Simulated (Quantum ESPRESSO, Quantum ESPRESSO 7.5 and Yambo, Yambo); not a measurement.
# A GW chain in Yambo: SnSeS (1T monolayer (Janus))

Aim: the G0W0 gap of SnSeS (1T monolayer (Janus)) on PBE, step by step.

Program: Quantum ESPRESSO 7.5 and Yambo 5.3.0. Level of theory: PBE and many-body steps on it, plane waves. Results are calculated unless marked as measured.

## Step 1: The structure

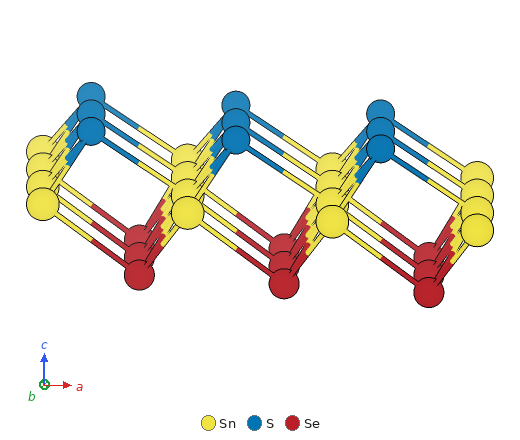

Start, viewed nearly edge on; tin yellow, sulfur blue, selenium red. 3×3×1 cells are drawn. Some periodic images of atoms are drawn too.

The cell holds 3 atoms: 1 Sn, 1 S and 1 Se. Cell: a = 3.789 Å, b = 3.789 Å, c = 15.000 Å, α = 90.0°, β = 90.0°, γ = 120.0°. Vacuum lies along c.

The structure was relaxed with PBE. The runs that relaxed it are not among those shown.

## Step 2: Ground state

This step: Quantum ESPRESSO 7.5; DFT, PBE, plane waves, norm-conserving pseudopotentials.

The ground-state density comes first.

pw.in

```
&control
  calculation = 'scf'
  prefix = 'x'
  outdir = 'o'
  pseudo_dir = 'pseudo'
/
&system
  ibrav = 0
  nat = 3
  ntyp = 3
  ecutwfc = 104.0
  nbnd = 31
  force_symmorphic = .true.
/
&electrons
  conv_thr = 1e-10
  electron_maxstep = 80
  mixing_beta = 0.5
/
ATOMIC_SPECIES
  Sn 118.71 Sn.upf
  S 32.06 S.upf
  Se 78.971 Se.upf
CELL_PARAMETERS angstrom
  3.7894614541 -0.0000000000 0.0000000000
  -1.8947307270 3.2817698859 0.0000000000
  0.0000000000 0.0000000000 15.0000000000
ATOMIC_POSITIONS crystal
  Sn 0.0000000000 0.0000000000 0.5034423707
  S 0.3333333333 0.6666666667 0.6008069445
  Se 0.6666666667 0.3333333333 0.3957506848
K_POINTS automatic
  9 9 1 0 0 0
```

The run is started by

```sh
> OMP_NUM_THREADS=1 mpirun -n 4 pw.x -nk 4 -in pw.in > pw.out
```

Log:

```text
Program PWSCF v.7.5 starts

     This program is part of the open-source Quantum ESPRESSO suite
     for quantum simulation of materials; please cite
         "P. Giannozzi et al., J. Phys.:Condens. Matter 21 395502 (2009);
         "P. Giannozzi et al., J. Phys.:Condens. Matter 29 465901 (2017);
         "P. Giannozzi et al., J. Chem. Phys. 152 154105 (2020);
     in publications or presentations arising from this work. More details at
     Message from routine setup:
     using ibrav=0 with symmetry is DISCOURAGED, use correct ibrav instead

     G-vector sticks info

     bravais-lattice index     =            0
     lattice parameter (alat)  =       7.1610  a.u.
     unit-cell volume          =    1258.8485 (a.u.)^3
     number of atoms/cell      =            3
     number of atomic types    =            3
     number of electrons       =        52.00
     number of Kohn-Sham states=           31
     kinetic-energy cutoff     =     104.0000  Ry
     charge density cutoff     =     416.0000  Ry
     scf convergence threshold =      1.0E-10
     mixing beta               =       0.5000
     number of iterations used =            8  plain     mixing
     Exchange-correlation= PBE
                           (   1   4   3   4   0   0   0)

     celldm(1)=   7.161044  celldm(2)=   0.000000  celldm(3)=   0.000000
     celldm(4)=   0.000000  celldm(5)=   0.000000  celldm(6)=   0.000000

     crystal axes: (cart. coord. in units of alat)
               a(1) = (   1.000000  -0.000000   0.000000 )
               a(2) = (  -0.500000   0.866025   0.000000 )
               a(3) = (   0.000000   0.000000   3.958346 )

     reciprocal axes: (cart. coord. in units 2 pi/alat)
               b(1) = (  1.000000  0.577350 -0.000000 )
               b(2) = (  0.000000  1.154701 -0.000000 )
               b(3) = ( -0.000000 -0.000000  0.252631 )
     Pseudo is Norm-conserving + core correction, Zval = 22.0
     Generated using ONCVPSP code by D. R. Hamann
     Using radial grid of 1628 points,  6 beta functions with:
     Pseudo is Norm-conserving + core correction, Zval =  6.0
     Generated using ONCVPSP code by D. R. Hamann
     Using radial grid of 1146 points,  6 beta functions with:
     Pseudo is Norm-conserving + core correction, Zval = 24.0
     Generated using ONCVPSP code by D. R. Hamann
     Using radial grid of 1214 points,  6 beta functions with:
     Sn               22.00   118.71000     Sn( 1.00)
     S                 6.00    32.06000     S ( 1.00)
     Se               24.00    78.97100     Se( 1.00)

      6 Sym. Ops. (no inversion) found

   Cartesian axes

     site n.     atom                  positions (alat units)
         1        Sn     tau(   1) = (   0.0000000   0.0000000   1.9927991  )
         2        S      tau(   2) = (  -0.0000000   0.5773503   2.3782018  )
         3        Se     tau(   3) = (   0.5000000   0.2886751   1.5665182  )

     number of k points=    12
                       cart. coord. in units 2pi/alat
        k(    1) = (   0.0000000   0.0000000   0.0000000), wk =   0.0246914
        k(    2) = (   0.0000000   0.1283001   0.0000000), wk =   0.1481481
        k(    3) = (   0.0000000   0.2566001   0.0000000), wk =   0.1481481
        k(    4) = (   0.0000000   0.3849002   0.0000000), wk =   0.1481481
        k(    5) = (   0.0000000   0.5132002   0.0000000), wk =   0.1481481
        k(    6) = (   0.1111111   0.1924501   0.0000000), wk =   0.1481481
        k(    7) = (   0.1111111   0.3207501   0.0000000), wk =   0.2962963
        k(    8) = (   0.1111111   0.4490502   0.0000000), wk =   0.2962963
        k(    9) = (   0.1111111   0.5773503   0.0000000), wk =   0.1481481
        k(   10) = (   0.2222222   0.3849002   0.0000000), wk =   0.1481481
        k(   11) = (   0.2222222   0.5132002   0.0000000), wk =   0.2962963
        k(   12) = (   0.3333333   0.5773503   0.0000000), wk =   0.0493827

     Dense  grid:   180431 G-vectors     FFT dimensions: (  48,  48, 192)

     Initial potential from superposition of free atoms

     starting charge      51.9984, renormalised to      52.0000
     Starting wfcs are   30 randomized atomic wfcs +    1 random wfcs

     per-process dynamical memory:   141.0 Mb

     Self-consistent Calculation

     iteration #  1     ecut=   104.00 Ry     beta= 0.50

     Threshold (ethr) on eigenvalues was too large:
     Diagonalizing with lowered threshold

     total energy              =   -1141.78739814 Ry
     estimated scf accuracy    <       0.11245734 Ry

     iteration #  2     ecut=   104.00 Ry     beta= 0.50

     total energy              =   -1141.80346810 Ry
     estimated scf accuracy    <       0.04973929 Ry

     iteration #  3     ecut=   104.00 Ry     beta= 0.50

     total energy              =   -1141.81109890 Ry
     estimated scf accuracy    <       0.03244738 Ry

     iteration #  4     ecut=   104.00 Ry     beta= 0.50

     total energy              =   -1141.81627435 Ry
     estimated scf accuracy    <       0.00554023 Ry

     iteration #  5     ecut=   104.00 Ry     beta= 0.50

     total energy              =   -1141.81702076 Ry
     estimated scf accuracy    <       0.00023582 Ry

     iteration #  6     ecut=   104.00 Ry     beta= 0.50

     total energy              =   -1141.81703195 Ry
     estimated scf accuracy    <       0.00000753 Ry

     iteration #  7     ecut=   104.00 Ry     beta= 0.50

     total energy              =   -1141.81703369 Ry
     estimated scf accuracy    <       0.00000056 Ry

     iteration #  8     ecut=   104.00 Ry     beta= 0.50

     total energy              =   -1141.81703379 Ry
     estimated scf accuracy    <       0.00000003 Ry

     iteration #  9     ecut=   104.00 Ry     beta= 0.50

     total energy              =   -1141.81703380 Ry
     estimated scf accuracy    <       0.00000001 Ry

     iteration # 10     ecut=   104.00 Ry     beta= 0.50

     total energy              =   -1141.81703380 Ry
     estimated scf accuracy    <          3.5E-10 Ry

     iteration # 11     ecut=   104.00 Ry     beta= 0.50

     End of self-consistent calculation

          k = 0.0000 0.0000 0.0000 ( 22611 PWs)   bands (ev):

  -207.3500-146.8413-146.8413-146.8098-129.6005 -85.3782 -85.3782 -85.3729
   -47.0240 -47.0240 -46.9949 -46.9949 -46.9845 -21.5830 -21.5830 -21.5533
   -21.5369 -21.5369 -13.8862 -12.4251  -5.8099  -1.5105  -1.3414  -1.3414
    -0.4541  -0.4541   1.1896   2.8234   4.3414   4.3414   4.9583

          k = 0.0000 0.1283 0.0000 ( 22582 PWs)   bands (ev):

  -207.3500-146.8413-146.8413-146.8098-129.6005 -85.3782 -85.3782 -85.3729
   -47.0240 -47.0239 -46.9949 -46.9949 -46.9844 -21.5879 -21.5779 -21.5497
   -21.5403 -21.5367 -13.7657 -12.3428  -5.8534  -2.1114  -1.5933  -1.4589
    -1.1274  -0.4706   1.6735   3.4200   4.2021   4.6136   5.2357

          k = 0.0000 0.2566 0.0000 ( 22574 PWs)   bands (ev):

  -207.3500-146.8413-146.8413-146.8098-129.6005 -85.3783 -85.3782 -85.3729
   -47.0240 -47.0238 -46.9949 -46.9949 -46.9843 -21.6024 -21.5672 -21.5498
   -21.5375 -21.5340 -13.4197 -12.1322  -6.1084  -3.3264  -2.1239  -2.0923
    -1.3073  -0.5801   1.6478   3.7191   5.0427   5.1457   5.6804

          k = 0.0000 0.3849 0.0000 ( 22564 PWs)   bands (ev):

     [... further k-points ...]

     highest occupied, lowest unoccupied level (ev):    -0.4541    0.5664

!    total energy              =   -1141.81703380 Ry
     estimated scf accuracy    <          3.7E-11 Ry

     The total energy is the sum of the following terms:
     one-electron contribution =   -2861.65850183 Ry
     hartree contribution      =    1388.19138534 Ry
     xc contribution           =    -118.05807604 Ry
     ewald contribution        =     449.70815873 Ry

     convergence has been achieved in  11 iterations

     XML data file, charge density, pseudopotentials, collected wavefunctions

=------------------------------------------------------------------------------=
   JOB DONE.
=------------------------------------------------------------------------------=
```

Run time: 46 s. Hardware: 4 MPI ranks of Arm Neoverse V1, shared host; peak memory 0.94 GiB; 3 min of CPU time.

This step gave:

```yaml
total_energy: -15535.2122 eV
gap: 1.020 eV
k_of_the_valence_top: 0, 0, 0
k_of_the_conduction_bottom: 0, 0.4444, 0
least_direct_gap: 1.404 eV
```

The gap is indirect, with the least direct gap 0.38 eV higher.

## Step 3: Bands along the symmetry lines

Levels along a band path, at the cheap level, show where the edges lie and whether the meshes to come will hold them.

pw.in

```
&control
  calculation = 'bands'
  prefix = 'x'
  outdir = 'o'
  pseudo_dir = 'pseudo'
/
&system
  ibrav = 0
  nat = 3
  ntyp = 3
  ecutwfc = 104.0
  nbnd = 32
  force_symmorphic = .true.
/
&electrons
  conv_thr = 1e-9
  electron_maxstep = 80
  diago_full_acc = .true.
  diago_thr_init = 5e-6
/
ATOMIC_SPECIES
  Sn 118.71 Sn.upf
  S 32.06 S.upf
  Se 78.971 Se.upf
CELL_PARAMETERS angstrom
  3.7894614541 -0.0000000000 0.0000000000
  -1.8947307270 3.2817698859 0.0000000000
  0.0000000000 0.0000000000 15.0000000000
ATOMIC_POSITIONS crystal
  Sn 0.0000000000 0.0000000000 0.5034423707
  S 0.3333333333 0.6666666667 0.6008069445
  Se 0.6666666667 0.3333333333 0.3957506848
K_POINTS crystal
  25
  0.00000000 0.00000000 0.00000000 1
  0.06250000 0.00000000 0.00000000 1
  0.12500000 0.00000000 0.00000000 1
  0.18750000 0.00000000 0.00000000 1
  0.25000000 0.00000000 0.00000000 1
  0.31250000 0.00000000 0.00000000 1
  0.37500000 0.00000000 0.00000000 1
  0.43750000 0.00000000 0.00000000 1
  0.50000000 0.00000000 0.00000000 1
  0.47916667 0.04166667 0.00000000 1
  0.45833333 0.08333333 0.00000000 1
  0.43750000 0.12500000 0.00000000 1
  0.41666666 0.16666666 0.00000000 1
  0.39583333 0.20833333 0.00000000 1
  0.37500000 0.25000000 0.00000000 1
  0.35416666 0.29166666 0.00000000 1
  0.33333333 0.33333333 0.00000000 1
  0.29166666 0.29166666 0.00000000 1
  0.25000000 0.25000000 0.00000000 1
  0.20833333 0.20833333 0.00000000 1
  0.16666666 0.16666666 0.00000000 1
  0.12500000 0.12500000 0.00000000 1
  0.08333333 0.08333333 0.00000000 1
  0.04166667 0.04166667 0.00000000 1
  0.00000000 0.00000000 0.00000000 1
```

Log:

```text
[banner, memory and clock lines left out]
Program PWSCF v.7.5 starts

     Atomic positions and unit cell read from directory:
     o/x.save/

     Message from routine setup:
     using ibrav=0 with symmetry is DISCOURAGED, use correct ibrav instead

     G-vector sticks info

     bravais-lattice index     =            0
     lattice parameter (alat)  =       7.1610  a.u.
     unit-cell volume          =    1258.8485 (a.u.)^3
     number of atoms/cell      =            3
     number of atomic types    =            3
     number of electrons       =        52.00
     number of Kohn-Sham states=           32
     kinetic-energy cutoff     =     104.0000  Ry
     charge density cutoff     =     416.0000  Ry
     Exchange-correlation= PBE
                           (   1   4   3   4   0   0   0)

     celldm(1)=   7.161044  celldm(2)=   0.000000  celldm(3)=   0.000000
     celldm(4)=   0.000000  celldm(5)=   0.000000  celldm(6)=   0.000000

     crystal axes: (cart. coord. in units of alat)
               a(1) = (   1.000000  -0.000000   0.000000 )
               a(2) = (  -0.500000   0.866025   0.000000 )
               a(3) = (   0.000000   0.000000   3.958346 )

     reciprocal axes: (cart. coord. in units 2 pi/alat)
               b(1) = (  1.000000  0.577350 -0.000000 )
               b(2) = (  0.000000  1.154701 -0.000000 )
               b(3) = ( -0.000000 -0.000000  0.252631 )
     Pseudo is Norm-conserving + core correction, Zval = 22.0
     Generated using ONCVPSP code by D. R. Hamann
     Using radial grid of 1628 points,  6 beta functions with:
     Pseudo is Norm-conserving + core correction, Zval =  6.0
     Generated using ONCVPSP code by D. R. Hamann
     Using radial grid of 1146 points,  6 beta functions with:
     Pseudo is Norm-conserving + core correction, Zval = 24.0
     Generated using ONCVPSP code by D. R. Hamann
     Using radial grid of 1214 points,  6 beta functions with:
     Sn               22.00   118.71000     Sn( 1.00)
     S                 6.00    32.06000     S ( 1.00)
     Se               24.00    78.97100     Se( 1.00)

      6 Sym. Ops. (no inversion) found

   Cartesian axes

     site n.     atom                  positions (alat units)
         1        Sn     tau(   1) = (   0.0000000   0.0000000   1.9927991  )
         2        S      tau(   2) = (  -0.0000000   0.5773503   2.3782018  )
         3        Se     tau(   3) = (   0.5000000   0.2886751   1.5665182  )

     number of k points=    25
                       cart. coord. in units 2pi/alat
        k(    1) = (   0.0000000   0.0000000   0.0000000), wk =   0.0800000
        k(    2) = (   0.0625000   0.0360844   0.0000000), wk =   0.0800000
        k(    3) = (   0.1250000   0.0721688   0.0000000), wk =   0.0800000
[...]
[... 13 further rows ...]
        k(   24) = (   0.0416667   0.0721688   0.0000000), wk =   0.0800000
        k(   25) = (   0.0000000   0.0000000   0.0000000), wk =   0.0800000

     Dense  grid:   180431 G-vectors     FFT dimensions: (  48,  48, 192)

     The potential is recalculated from file :
     o/x.save/charge-density

     Starting wfcs are   30 randomized atomic wfcs +    2 random wfcs

     Band Structure Calculation

     End of band structure calculation

          k = 0.0000 0.0000 0.0000 ( 22611 PWs)   bands (ev):

  -207.3500-146.8413-146.8413-146.8098-129.6006 -85.3782 -85.3782 -85.3730
   -47.0240 -47.0240 -46.9949 -46.9949 -46.9845 -21.5831 -21.5831 -21.5534
   -21.5370 -21.5370 -13.8862 -12.4251  -5.8099  -1.5106  -1.3414  -1.3414
    -0.4541  -0.4541   1.1896   2.8234   4.3414   4.3414   4.9583   5.5295

          k = 0.0625 0.0361 0.0000 ( 22615 PWs)   bands (ev):

  -207.3500-146.8413-146.8413-146.8098-129.6006 -85.3782 -85.3782 -85.3730
[...]
k = 0.1250 0.0722 0.0000 ( 22598 PWs)   bands (ev):

  -207.3500-146.8413-146.8413-146.8098-129.6006 -85.3783 -85.3782 -85.3730
[...]
k = 0.0417 0.0722 0.0000 ( 22593 PWs)   bands (ev):

  -207.3500-146.8413-146.8413-146.8098-129.6006 -85.3782 -85.3782 -85.3730
[...]
k = 0.0000 0.0000 0.0000 ( 22611 PWs)   bands (ev):

  -207.3500-146.8413-146.8413-146.8098-129.6006 -85.3782 -85.3782 -85.3730
[...]
-21.5370 -21.5370 -13.8862 -12.4251  -5.8099  -1.5106  -1.3414  -1.3414
    -0.4541  -0.4541   1.1896   2.8234   4.3414   4.3414   4.9583   5.5295

     XML data file, pseudopotentials, collected wavefunctions
```

Wall time 23 s (4 MPI ranks); peak memory 0.69 GiB; 93 s of CPU time.

This step gave:

```yaml
gap: 0.9617 eV
k_of_the_valence_top: 0, 0, 0
k_of_the_conduction_bottom: 0.5, 0, 0
least_direct_gap: 1.359 eV
```

The gap is 0.962 eV, −0.059 eV from the run before at this level.

Electronic bands along the path, in eV, zero at the top of the highest filled band:

```tsv
point	band 23	band 24	band 25	band 26	band 27	band 28	band 29	band 30
Γ	-0.89	-0.89	0.00	0.00	1.64	3.28	4.80	4.80
M	-2.37	-2.23	-0.72	-0.40	0.96	4.26	5.70	5.92
K	-3.52	-3.23	-0.91	-0.77	2.01	5.47	5.59	6.71
Γ	-0.89	-0.89	0.00	0.00	1.64	3.28	4.80	4.80
```

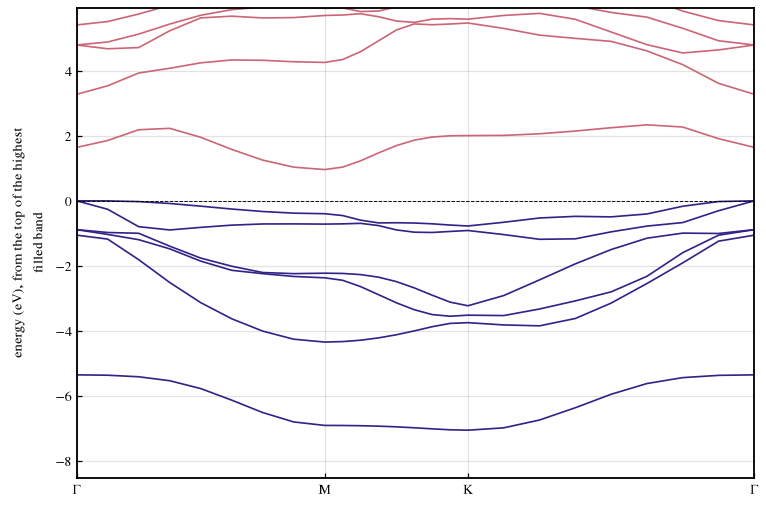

Electronic bands along the path; lines of filled and empty bands in two colours.

(Part 1 of 3 ends here.)

[Paths, hosts, dates, memory and timing lines, banners, echoed tables and standing remarks are left out of the program output.]

[Logs are printed without paths, hosts, clocks, repeated set-up lines and the standing remarks that a program may print on its own settings, such as how far it seeks lower states.]

[Runs of the session that timed out or met a known fault of the program may be left out.]

[Hosts, paths, dates, database ids (printed as entryN), source tags and the programs' standing remarks are cut or masked in the printed files.]
